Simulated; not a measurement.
## Single-point calculation of Rh

- system: Rh (Fm-3m, 1 atom in the cell)
- method: DFT, PBE, plane waves, PAW

The structure was made by a generator, so it may or may not be a known phase. The run did not end well. Figures and captions count atoms from 1; the log counts them from 0 in places.

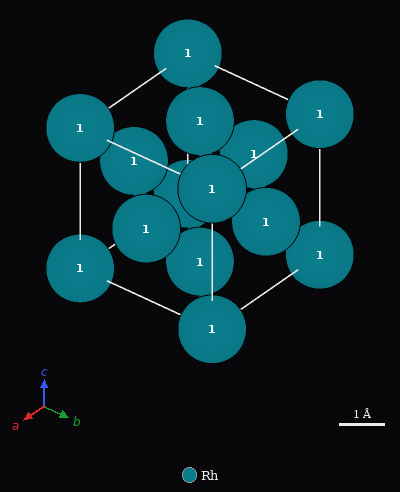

*The input geometry (spheres-only view of the cell 4 times as large as that of the calculation, set on its symmetry axes, seen at an oblique angle; atoms are numbered from 1 in the order of the input).*

## The input
```yaml
crystal:
  lattice:
    - [0.0, 1.8954234357, 1.8954234357]
    - [1.8954234357, 0.0, 1.8954234357]
    - [1.8954234357, 1.8954234357, 0.0]
  atoms:
    - { symbol: Rh, position: [0.0, 0.0, 0.0] }
  symmetry: { detect: false }
basis:
  ecutwfc: 420
kpoints:
  mp_grid: { grid: [24, 24, 24] }
hamiltonian:
  xc: pbe
scf:
  occupations: { method: gaussian, width: 0.1 }
  initial_density: { chi_scale: 0.0 }
output:
  forces: true
  eigenvalues: true
  stress: true
```

Command:
```bash
dft run input.yaml --threads 1 --pin off --max-ram 2560MiB --backend cpu --events-out ev --progress --plain --runs-dir out
```

## Output
```
Engine: dft, aarch64-unknown-linux-gnu
Pseudopotentials: kind: paw
Pseudopotential: Rh, paw, valence charge 17, recommended cutoff 420 eV (normal), Rh.paw
Functional definition: PBE
  parameter kappa = 0.804
  parameter beta = 0.06672455060314922
  exchange = pbe_x(kappa = kappa, mu = beta*pi^2/3)
  correlation = pbe_c(beta = beta)
Crystal: 1 atoms, lattice volume = 13.619 Å³
Basis set: ecut = 420 eV, 283 PW (Γ), exchange–correlation on 36×36×36 points (8 copies of the dense FFT grid, shifted against one another)
Bands: 13, of which v1, the nominal top of the filled ones, is band 9 counted from 1 (8 counted from 0)
Symmetry: 1 space group operations
k-points: 6916 of 13824 (time reversal used)
Non-local potential: Rh, projectors of the file, l = 0: 3, l = 1: 2, l = 2: 2, l = 3: 1
PAW form: soft (Blöchl's): semilocal exchange-correlation on the pseudo side does not see the compensation charge
PAW one-centre angular grid: Rh, 590 points (default); XC on 64 Gauss nodes
Initial density: superposition of atomic densities (chi_scale 0, normalization cell)
Initial wavefunctions: pseudopotential atomic-orbital guess
Functional: x = pbe(κ = 0.804, μ = 0.2195149727645171), c = pbe(β = 0.06672455060314922)
SCF iter   1: F=—  HF=-6403.366981 eV  |F-HF|=—  |Δ(HF+E_count)|=         —  Δρ=1.16e-1  dr2=1.67e0  ethr=3.10e-3  ⟨swp⟩=4.9  Hψ=485948  notcnv=0
preconditioner: auto → none  [metal: Δε(μ)=0.010 eV  Ē_g=13.876 eV  σ=0.100 eV  W_gap=0.06  n_scr=0 (ndim 8)  ℏωp=30.2 eV  f_vac=0.000  D(μ)=0.99/eV (n_scr^D=14)]
SCF iter   2: F=—  HF=-6402.926220 eV  |F-HF|=—  |Δ(HF+E_count)|=   4.41e-1  Δρ=4.40e-2  dr2=1.38e-1  ethr=3.10e-3  ⟨swp⟩=2.0  Hψ=224979  notcnv=0  defer=2426
SCF iter   3: F=—  HF=-6402.883174 eV  |F-HF|=—  |Δ(HF+E_count)|=   4.30e-2  Δρ=1.54e-2  dr2=8.57e-3  ethr=8.09e-4  ⟨swp⟩=2.5  Hψ=170134  notcnv=0  defer=2422
```

## What the run reported

```csv
quantity,value
outcome,stopped at the time limit
space group (tolerance 0.01 Å),Fm-3m (225)
hardware,"1 thread of Arm Neoverse V2, 24 GiB of memory available, shared host"
wall time,45 s
peak memory,1.6 GiB
```

## Diagnosis

Settings chosen away from the usual ones: crystal.symmetry set to {"detect": false}; scf.initial_density.chi_scale set to 0.0. The run was cut off by its time limit, so the output is incomplete.
